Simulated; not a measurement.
**Single-point calculation of W**

System: W (P6₃/mmc, 4 atoms in the cell).
Method: DFT, PBE, PAW with the program's default frozen-core files, scalar-relativistic, no spin polarisation.

It belongs to a series of runs on one base structure; here: bulk in the slab's orientation, PAW files. Figures and captions count atoms from 1; the log counts them from 0 in places.

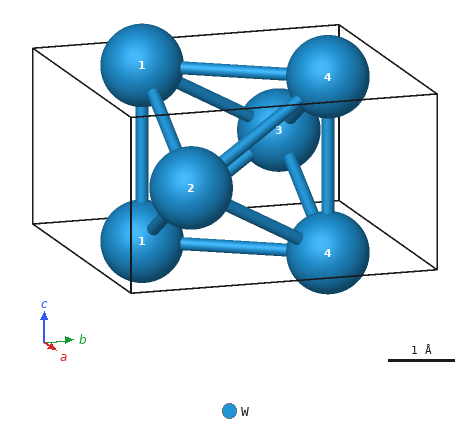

**Figure 1.** The structure (ball-and-stick view of the cell of the calculation, seen slightly off an axis; atoms are numbered from 1 in the order of the input). An atom can appear more than once, as a periodic image. Near neighbours in the periodic cell (some may lie outside the picture): W has 12 W at 2.78 to 2.95 Å.

## Input
```yaml
crystal:
  lattice:
    - [0.0, 4.8090188008, 0.0]
    - [0.0, 0.0, 4.9508412191]
    - [2.7764882992, 0.0, 0.0]
  atoms:
    - { symbol: W, position: [0.333333333, 0.25, 0.0] }
    - { symbol: W, position: [0.833333333, 0.25, 0.5] }
    - { symbol: W, position: [0.166666667, 0.75, 0.5] }
    - { symbol: W, position: [0.666666667, 0.75, 0.0] }
kpoints:
  mp_grid: { grid: [7, 7, 12] }
scf:
  occupations: { method: fermi_dirac, width: 0.05 }
hamiltonian:
  xc: pbe
  pseudopotentials: { kind: paw }
output:
  forces: true
  stress: true
  eigenvalues: true
```

Machine: 1 thread of Intel Xeon (Sapphire Rapids), 192 GiB of memory available, shared host.

Launch command:
```bash
dft run input.yaml --threads 1 --pin off --max-ram 3584MiB --backend cpu --events-out ev --progress --plain --runs-dir out
```

## What the program printed
```
Engine: dft, x86_64-unknown-linux-gnu
Pseudopotentials: kind: paw
Pseudopotential: W, paw, valence charge 14, recommended cutoff 420 eV (normal), W.paw
Functional definition: PBE
  parameter kappa = 0.804
  parameter beta = 0.06672455060314922
  exchange = pbe_x(kappa = kappa, mu = beta*pi^2/3)
  correlation = pbe_c(beta = beta)
Crystal: 4 atoms, lattice volume = 66.105 Å³
Basis set: ecut = 420 eV, 1305 PW (Γ), exchange–correlation on 72×72×40 points (8 copies of the dense FFT grid, shifted against one another)
Bands: 34, of which v1, the nominal top of the filled ones, is band 28 counted from 1 (27 counted from 0)
Symmetry: 16 space group operations
Space group: P63/mmc (ITA 194), of the structure as read, at distance tolerance 4.0e-5 Å
k-points: 112 of 588
Non-local potential: W, projectors of the file, l = 0: 3, l = 1: 2, l = 2: 2, l = 3: 1
PAW form: soft (Blöchl's): semilocal exchange-correlation on the pseudo side does not see the compensation charge
PAW one-centre angular grid: W, 590 points (default); XC on 64 Gauss nodes
Initial density: superposition of atomic densities (neutral atoms: chi_scale 0, normalization atom), corrected by the library's trained network
Initial wavefunctions: pseudopotential atomic-orbital guess
Functional: x = pbe(κ = 0.804, μ = 0.2195149727645171), c = pbe(β = 0.06672455060314922)
SCF iter   1: F=—  HF=-41537.308555 eV  |F-HF|=—  |Δ(HF+E_count)|=         —  Δρ=6.80e-3  dr2=2.53e-2  ethr=1.77e-3  ⟨swp⟩=4.8  Hψ=14901  notcnv=0
preconditioner: auto → Kerker (q_TF=auto, 2.654 Å⁻¹)  [metal: Δε(μ)=0.018 eV  Ē_g=4.619 eV  σ=0.050 eV  W_gap=0.09  n_scr=22 (ndim 8)  ℏωp=22.4 eV  f_vac=0.000  D(μ)=3.98/eV (n_scr^D=38)]
SCF iter   2: F=—  HF=-41537.304909 eV  |F-HF|=—  |Δ(HF+E_count)|=   3.65e-3  Δρ=4.29e-3  dr2=1.06e-2  ethr=4.51e-5  ⟨swp⟩=1.0  Hψ=4715  notcnv=0
SCF iter   3: F=—  HF=-41537.302335 eV  |F-HF|=—  |Δ(HF+E_count)|=   2.57e-3  Δρ=5.38e-4  dr2=1.25e-4  ethr=1.90e-5  ⟨swp⟩=2.0  Hψ=5134  notcnv=0
SCF iter   4: F=—  HF=-41537.302321 eV  |F-HF|=—  |Δ(HF+E_count)|=   1.44e-5  Δρ=8.30e-5  dr2=1.53e-6  ethr=2.23e-7  ⟨swp⟩=2.5  Hψ=6783  notcnv=0
SCF iter   5: F=—  HF=-41537.302311 eV  |F-HF|=—  |Δ(HF+E_count)|=   1.01e-5  Δρ=1.58e-5  dr2=7.90e-8  ethr=2.73e-9  ⟨swp⟩=2.2  Hψ=6916  notcnv=0
SCF iter   6: F=-41537.302311 eV  HF=-41537.302311 eV  |F-HF|=3.71e-10  |Δ(HF+E_count)|=   3.39e-8  Δρ=1.78e-6  dr2=9.14e-10  ethr=1.41e-10  ⟨swp⟩=2.7  Hψ=12611  notcnv=0
the search or the solves at the SCF's close seem to have found levels that the self-consistency loop had missed (the run counts 1). By its estimate they hold under 1e-12 electrons; where the run keeps them, the occupations were computed again with them
SCF 1 converged in 6 iterations: F = -41537.302311 eV  dr2 = 9.14e-10
  greatest PAW one-centre occupation: 1.000 electrons in one spin orbital (limit 2), on the W atom at site 3 (counted from 0), in its partial waves of l = 0
SCF converged after 6 iterations
Free energy (F): -41537.302311 eV
Harris-Foulkes:  -41537.302311 eV  (|F-HF|=3.71e-10)
Internal energy: -41537.269242 eV  (E = F + TS)
E sigma→0 (E₀):  -41537.285776 eV
Entropy (-TS):   -0.033069 eV (-8.267 meV/atom)
Fermi energy:    21.215482 eV
--- Per-component energies (eV) ---
  E_band       = -377.455249
  E_kinetic    = 1796.281495
  E_local      = -2531.725731  (includes V_loc(G=0)·N_el)
  E_nonlocal   = 3.096188
  E_hartree    = 903.481320
  E_xc         = -1065.754718
  E_vxc        = -952.564493  (∫ρ·V_xc dr)
  E_paw        = -34249.737855  (= ΣΔE_a)
  E_vpaw       = -499.505272  (= ΣTr[D̂ρ^β])
  E_aug_tail   = -0.000237  (compensation charges beyond the density's cutoff)
  E_ewald      = -6392.909704
  E_smearing   = -0.033069  (= −TS)
  E_closure    = -0.000000  (closes the sum)
  Σ components = -41537.302311   (vs F -41537.302311, Δ=0.00e0)
--- Forces (eV/Å), atoms counted from 1 ---
  atom   1  W     -0.00000000     0.00679776    -0.00000000
  atom   2  W     -0.00000000     0.00679776     0.00000000
  atom   3  W     -0.00000000    -0.00679776    -0.00000000
  atom   4  W     -0.00000000    -0.00679776     0.00000000
  max |Σ_I F_I| component: 3.47e-18 eV/Å
--- Stress (GPa, compression-positive) ---
       -0.151313       0.000000       0.000000
        0.000000       0.107940      -0.000000
        0.000000       0.000000      -0.256106
  P = ⅓ Tr σ = -0.0998 GPa (-0.998 kbar)
--- Band table (eV; the first three rows and the last of 112) ---
  k-point 0: bands = ["-52.4844", "-52.4153", "-52.3611", "-52.3385", "-17.2818", "-17.2340", "-17.1593", "-16.7666", "-16.4817", "-16.4465", "-16.3401", "-16.2839", "-16.1460", "-16.1448", "-16.0554", "-16.0542", "12.1824", "15.3495", "16.2329", "16.2573", "16.8126", "19.5252", "19.9426", "20.3186", "20.7879", "20.7881", "20.8326", "20.9076", "21.0619", "21.3548", "21.3550", "23.2208", "23.2216", "25.4734"]
  k-point 1: bands = ["-52.4786", "-52.4110", "-52.3586", "-52.3376", "-17.2584", "-17.2157", "-17.1367", "-16.7544", "-16.4945", "-16.4885", "-16.3421", "-16.3352", "-16.2046", "-16.1640", "-16.1137", "-16.0664", "12.3990", "15.5791", "16.4815", "16.5182", "16.8741", "19.5689", "19.9407", "20.1631", "20.5428", "20.6548", "20.8311", "20.9045", "20.9940", "21.1586", "21.5577", "22.8776", "23.0770", "25.5426"]
  k-point 2: bands = ["-52.4623", "-52.3993", "-52.3522", "-52.3356", "-17.1908", "-17.1632", "-17.0717", "-16.7195", "-16.6221", "-16.5097", "-16.4726", "-16.3603", "-16.3491", "-16.2995", "-16.1927", "-16.1063", "13.0155", "16.2100", "17.0355", "17.1422", "17.2235", "19.4607", "19.7302", "19.7433", "19.9173", "20.3047", "20.5832", "20.6802", "21.1062", "21.6285", "22.1019", "22.1904", "22.8019", "24.8353"]
  k-point 111: bands = ["-52.3523", "-52.3523", "-52.3473", "-52.3473", "-17.2944", "-17.2944", "-17.2647", "-17.2647", "-16.5860", "-16.5860", "-16.5252", "-16.5252", "-16.3894", "-16.3894", "-16.3533", "-16.3533", "15.7806", "15.7806", "16.0786", "16.0786", "17.7763", "17.7763", "17.8949", "17.8949", "21.6879", "21.6879", "22.6066", "22.6066", "22.6275", "22.6275", "23.5202", "23.5202", "25.7741", "25.7741"]
```

## Key numbers

| quantity | value |
| --- | --- |
| outcome | converged |
| space group (tolerance 0.01 Å) | P6₃/mmc (194) |
| electrons treated | 56 |
| free energy | −41537.3023 eV |
| Fermi energy | 21.215 eV |
| pressure | −0.10 GPa |
| largest force (length of the vector) | 0.007 eV/Å |
| wall time | 14 s |
| peak memory | 0.49 GiB |

## Remarks

Spin–orbit coupling is left out, which matters for W.
